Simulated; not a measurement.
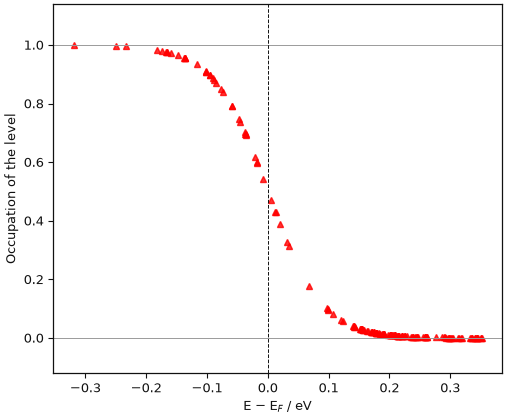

Occupations of the one-electron levels of the k mesh against their energy, from a run on CeSb, space group Fm-3m (No. 225), 4 atoms in the cell, with the program.

> Which smearing scheme was used (Fermi-Dirac, Gaussian, Methfessel-Paxton or cold), and about what width?

Fermi-Dirac smearing with a width of 0.044 eV. The occupations stay between 0 and 1 and have long exponential tails; the slope at the Fermi level is 1/(4 × width).

The run behind this (4 atoms in its input) took 63 s of wall time on one thread of Intel Xeon Platinum 8375C (Ice Lake), with a peak memory of 0.6 GiB. The host was shared with other jobs. The program was a development build.
